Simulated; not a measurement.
Input file:

```
basis:
  gaussian: {orbitals: def2-TZVPD}
crystal:
  periodic: [false, false, false]
  atoms:
    - {symbol: C, position_ang: [0.959399, -0.224989, -0.206047]}
    - {symbol: C, position_ang: [-0.361184, -0.183874, 0.114825]}
    - {symbol: B, position_ang: [0.449763, 1.020367, 0.417477]}
    - {symbol: F, position_ang: [0.604843, 2.280794, 0.894027]}
total_charge: -1
magnetization: {spin_polarized: true, initial_magnetization: 1}
hamiltonian: {xc: {name: PBE0}}
output: {forces: true, orbitals: {seedname: orbitals}}
```

Command:

```sh
dft run input.yaml --threads 1 --pin off --max-ram 2610MiB --events-out events.jsonl --progress --plain --runs-dir runs
```

Geometry: PBE0-D3(BJ)/def2-SVPD; the highest occupied orbital lies above zero, a sign that basis and functional describe the outermost electron poorly.

Level of theory: isolated molecule in a Gaussian basis; Kohn-Sham density functional theory, functional PBE0.

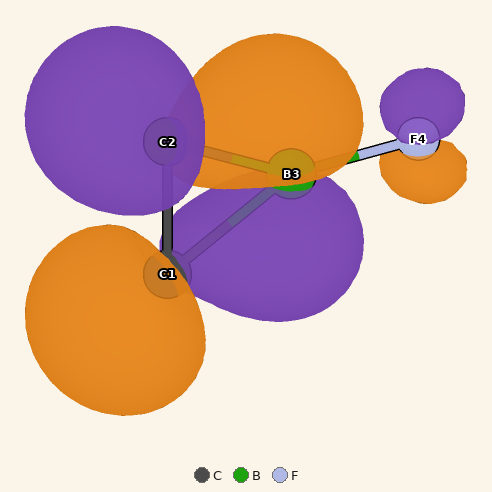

C₂BF (charge −1, doublet). The HOMO (α) at ±0.15 Å⁻³ᐟ² (orange and purple are the two phases), seen at a tilt.

Question: Where does this orbital lie, and at what energy?

Answer: It lies mainly on C1 (about 35 %), C2 (about 35 %) and B3 (about 25 %); it is symmetric in the molecular plane (an in-plane orbital: σ, lone-pair or in-plane π type). Its energy is 0.65 eV.

The run behind this (4 atoms in its input) took 13 s (wall time) on one thread of AMD EPYC (Zen 3). The host was shared, and the program was a development build.
